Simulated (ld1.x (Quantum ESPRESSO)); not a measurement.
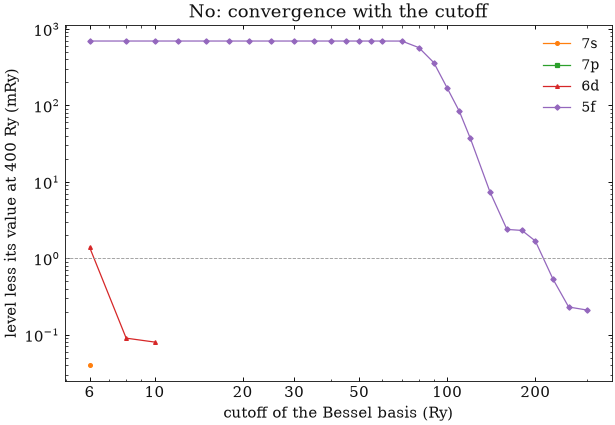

The pseudo-atom Hamiltonian at the reference potential is diagonalised in spherical Bessel functions (20 bohr box) up to the cutoff. Curves: distance of each valence level from its value at 400 Ry.

Input of ld1.x (Quantum ESPRESSO) 7.5:

```
 &input
   title='No', zed=102., rel=1, dft='PBE', iswitch=3,
   config='[Rn] 5f14 6d0 7s1.5 7p0',
   nld=4, rlderiv=4.65, eminld=-3.0, emaxld=5.0, deld=0.02
 /
 &inputp
   pseudotype=3, tm=.true., lloc=-2, rcloc=2.35,
   nlcc=.false.,
   which_augfun='PSQ', rmatch_augfun_nc=.true.,
   file_pseudopw='No.UPF', file_wfcaegen='ae.wfc', file_wfcncgen='nc.wfc', file_beta='beta', file_chi='chi', file_wfcusgen='us.wfc'
 /
8
7S  1  0   1.50   0.00  2.55  3.40  0.0
7S  1  0   0.00   0.55  2.55  3.40  0.0
7P  2  1   0.00   0.00  3.50  4.30  0.0
7P  2  1   0.00   0.25  3.50  4.30  0.0
6D  3  2   0.00   0.00  2.75  3.70  0.0
6D  3  2   0.00   0.75  2.75  3.70  0.0
5F  4  3  14.00   0.00  0.90  0.95  0.0
5F  4  3   0.00  -0.30  0.90  0.95  0.0
 &test
   configts(1)='5f14 6d0 7s1.5 7p0'
 /
```

Launched with:
```bash
ld1.x < No.in > No.out
```

Functional and relativity: PBE, scalar-relativistic.

> At which cutoff does each level come within 1 mRy for good?

7s: 6 Ry or less; 7p: 6 Ry or less; 6d: 8 Ry; 5f: 230 Ry.

> From which cutoff is the occupation-weighted sum of levels good to 10 mRy, and to 1 mRy?

230 Ry and over 300 Ry, on the ladder of cutoffs that was run.

> Which occupied shell is the hardest?

5f: its level needs 230 Ry to come within 1 mRy, against 6 Ry or less for 7s.

The run behind this took 3.7 s of wall time on one thread (processor not recorded).
